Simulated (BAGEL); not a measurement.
# C4H10O (2-methoxypropane): B3LYP/6-31G(d) (density fitting with cc-pvqz-jkfit, spherical functions)

What is the energy change on altering one bond length of C4H10O (2-methoxypropane) at B3LYP/6-31G* (density fitting with cc-pvqz-jkfit, spherical functions)? 

The calculation is run with BAGEL 1.2.2.

2 further runs of the same task are left out: 2 set aside as unsound or not needed. Runs told in other sessions of the task aren't counted.

**1. The molecule**

The species is C4H10O (15 atoms), meant as a singlet with charge 0. As SMILES, `COC(C)C`. The shape is that of a PBE0-D4/def2-TZVP optimisation. This is one conformer, not always the lowest.

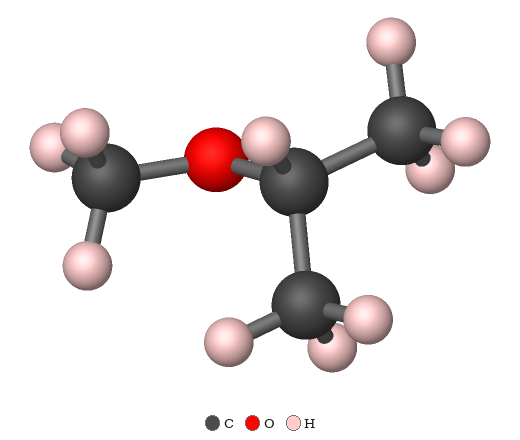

The structure, seen from a chosen angle (carbon dark grey, oxygen red, hydrogen pink).

**2. A single-point energy at B3LYP/6-31G(d) (density fitting with cc-pvqz-jkfit, spherical functions)**

Contents of input.json:

```json
{ "bagel": [

{
  "title": "molecule",
  "basis": "6-31gs.json",
  "df_basis": "cc-pvqz-jkfit",
  "angstrom": "true",
  "geometry": [
    { "atom": "C", "xyz": [   -1.567030,   -0.293790,    1.263640 ] },
    { "atom": "O", "xyz": [   -1.091580,   -0.307810,   -0.052110 ] },
    { "atom": "C", "xyz": [    0.156430,    0.335360,   -0.230930 ] },
    { "atom": "C", "xyz": [    1.302020,   -0.463180,    0.367370 ] },
    { "atom": "C", "xyz": [    0.327490,    0.536500,   -1.719710 ] },
    { "atom": "H", "xyz": [   -0.964640,   -0.915190,    1.938460 ] },
    { "atom": "H", "xyz": [   -1.596800,    0.727990,    1.669080 ] },
    { "atom": "H", "xyz": [   -2.582140,   -0.692130,    1.245550 ] },
    { "atom": "H", "xyz": [    0.113150,    1.320360,    0.263530 ] },
    { "atom": "H", "xyz": [    2.251820,    0.047030,    0.191350 ] },
    { "atom": "H", "xyz": [    1.350530,   -1.452500,   -0.094880 ] },
    { "atom": "H", "xyz": [    1.192430,   -0.591290,    1.445880 ] },
    { "atom": "H", "xyz": [    1.258140,    1.066130,   -1.933440 ] },
    { "atom": "H", "xyz": [    0.355330,   -0.430460,   -2.228070 ] },
    { "atom": "H", "xyz": [   -0.505140,    1.112980,   -2.125720 ] }
  ]
},
{
  "title": "ks",
  "xc_func": "b3lyp"
},
{
  "title": "print",
  "file": "orbitals.molden",
  "orbitals": "true"
}

]}
```

The basis set 6-31G* is read from a file made from the Basis Set Exchange's data (not shown).

The run is started by

```sh
BAGEL_NUM_THREADS=1 BAGEL input.json > input.out
```

Output:

```text
* using 1 threads per process

  ===============================================================
  ===============================================================

  *** Geometry ***

  { "atom" : "C", "xyz" : [     -2.961258,     -0.555183,      2.387934 ] },
  { "atom" : "O", "xyz" : [     -2.062787,     -0.581677,     -0.098474 ] },
  { "atom" : "C", "xyz" : [      0.295610,      0.633739,     -0.436394 ] },
  { "atom" : "C", "xyz" : [      2.460461,     -0.875283,      0.694229 ] },
  { "atom" : "C", "xyz" : [      0.618866,      1.013838,     -3.249781 ] },
  { "atom" : "H", "xyz" : [     -1.822905,     -1.729458,      3.663159 ] },
[... 7 lines of this table left out ...]
  { "atom" : "H", "xyz" : [      0.671476,     -0.813452,     -4.210442 ] },
  { "atom" : "H", "xyz" : [     -0.954576,      2.103227,     -4.017029 ] },

  Number of auxiliary basis functions:     1040

  Since a DF basis is specified, we compute 2- and 3-index integrals:
    o Being stored without compression. Storage requirement is 0.067 GB

  Number of basis functions:       90
  Number of electrons      :       42

    * METHOD: MOLECULE                             1.45

  *** Kohn-Sham DFT ***

    * Removing 31302 points whose weight is below 1.00e-10
    * Grid points: 192288

  === Nuclear Repulsion ===
   197.3403268103

       - DIIS with orbital gradients will be used.

  === KS iteration (b3lyp / 6-31gs.json) ===
      0       -183.93815440          0.19902349           0.78
      1       -186.30952845          0.12378610           0.76
      2       -164.52963818          0.23295216           0.77
      3       -206.25609545          0.15548907           0.77
      4       -217.25565852          0.14520924           0.76
      5       -219.75622943          0.12698494           0.76
[... 17 lines of this table left out ...]
     23       -233.65631913          0.00000002           0.77
     24       -233.65631913          0.00000000           0.77
    * SCF iteration converged.

    * Permanent dipole moment:
           (   -0.243567,    -0.184713,    -0.332182) a.u.

    * METHOD: KS                                  20.59

    * METHOD: PRINT                                0.01

  ===============================================================
```

Wall time 23 s (1 thread of Arm Neoverse V2, shared host); peak memory 0.79 GiB.

**3. The distorted shape at the same level**

Contents of input.json:

```json
{ "bagel": [

{
  "title": "molecule",
  "basis": "6-31gs.json",
  "df_basis": "cc-pvqz-jkfit",
  "angstrom": true,
  "geometry": [
    { "atom": "C", "xyz": [      -2.139811,       0.105470,       0.964497 ] },
    { "atom": "O", "xyz": [      -1.664361,       0.091450,      -0.351253 ] },
    { "atom": "C", "xyz": [      -0.416351,       0.734620,      -0.530073 ] },
    { "atom": "C", "xyz": [       1.302020,      -0.463180,       0.367370 ] },
    { "atom": "C", "xyz": [      -0.245291,       0.935760,      -2.018853 ] },
    { "atom": "H", "xyz": [      -1.537421,      -0.515930,       1.639317 ] },
    { "atom": "H", "xyz": [      -2.169581,       1.127250,       1.369937 ] },
    { "atom": "H", "xyz": [      -3.154921,      -0.292870,       0.946407 ] },
    { "atom": "H", "xyz": [      -0.459631,       1.719620,      -0.035613 ] },
    { "atom": "H", "xyz": [       2.251820,       0.047030,       0.191350 ] },
    { "atom": "H", "xyz": [       1.350530,      -1.452500,      -0.094880 ] },
    { "atom": "H", "xyz": [       1.192430,      -0.591290,       1.445880 ] },
    { "atom": "H", "xyz": [       0.685359,       1.465390,      -2.232583 ] },
    { "atom": "H", "xyz": [      -0.217451,      -0.031200,      -2.527213 ] },
    { "atom": "H", "xyz": [      -1.077921,       1.512240,      -2.424863 ] }
  ]
},

{ "title": "ks", "xc_func": "b3lyp" },

{ "title": "print", "file": "orbitals.molden", "orbitals": true }

]}
```

The basis set 6-31G* is read from a file made from the Basis Set Exchange's data (not shown).

The run is started by

```sh
BAGEL_NUM_THREADS=1 BAGEL input.json > input.out
```

Output:

```text
* using 1 threads per process

  ===============================================================
  ===============================================================

  *** Geometry ***

  { "atom" : "C", "xyz" : [     -4.043657,      0.199309,      1.822635 ] },
  { "atom" : "O", "xyz" : [     -3.145186,      0.172815,     -0.663772 ] },
  { "atom" : "C", "xyz" : [     -0.786789,      1.388231,     -1.001693 ] },
  { "atom" : "C", "xyz" : [      2.460461,     -0.875283,      0.694229 ] },
  { "atom" : "C", "xyz" : [     -0.463533,      1.768330,     -3.815079 ] },
  { "atom" : "H", "xyz" : [     -2.905305,     -0.974966,      3.097860 ] },
[... 7 lines of this table left out ...]
  { "atom" : "H", "xyz" : [     -0.410923,     -0.058959,     -4.775740 ] },
  { "atom" : "H", "xyz" : [     -2.036975,      2.857719,     -4.582327 ] },

  Number of auxiliary basis functions:     1040

  Since a DF basis is specified, we compute 2- and 3-index integrals:
    o Being stored without compression. Storage requirement is 0.067 GB

  Number of basis functions:       90
  Number of electrons      :       42

    * METHOD: MOLECULE                             1.64

  *** Kohn-Sham DFT ***

    * Removing 29443 points whose weight is below 1.00e-10
    * Grid points: 194147

  === Nuclear Repulsion ===
   183.7327002604

       - DIIS with orbital gradients will be used.

  === KS iteration (b3lyp / 6-31gs.json) ===
      0       -169.85313857          0.16851272           0.83
      1        -94.14139934          0.12033070           0.82
      2       -131.07565872          0.20515954           0.82
      3       -200.99722741          0.13893368           0.82
      4       -206.63463270          0.11005497           0.82
      5       -211.77444909          0.10330435           0.82
[... 17 lines of this table left out ...]
     23       -233.56813977          0.00000004           0.81
     24       -233.56813977          0.00000001           0.80
    * SCF iteration converged.

    * Permanent dipole moment:
           (    0.052073,    -0.279231,    -0.249777) a.u.

    * METHOD: KS                                  21.77

    * METHOD: PRINT                                0.01

  ===============================================================
```

It took 24 s on 1 thread of Arm Neoverse V2, shared host; peak memory 0.8 GiB.

**4. Outcome**

Level: B3LYP/6-31G* (density fitting with cc-pvqz-jkfit, spherical functions).

| quantity | value |
| --- | --- |
| first shape: total energy | -233.65632 Eh |
| first shape: dipole moment | 1.15 D |
| first shape: HOMO energy | -6.72 eV |
| first shape: LUMO energy | 2.40 eV |
| first shape: HOMO–LUMO gap | 9.12 eV |
| distorted shape: total energy | -233.56814 Eh |
| distorted shape: dipole moment | 0.96 D |
| distorted shape: HOMO energy | -6.11 eV |
| distorted shape: LUMO energy | -0.07 eV |
| distorted shape: HOMO–LUMO gap | 6.04 eV |
| energy change with the C3–C4 bond stretched from 1.519 to 2.279 Å | 2.399 eV |

In words: With the C3–C4 bond stretched from 1.519 to 2.279 Å the energy rises by 2.40 eV (55 kcal/mol). The first shape isn't relaxed at this level, so the change isn't measured from a minimum.
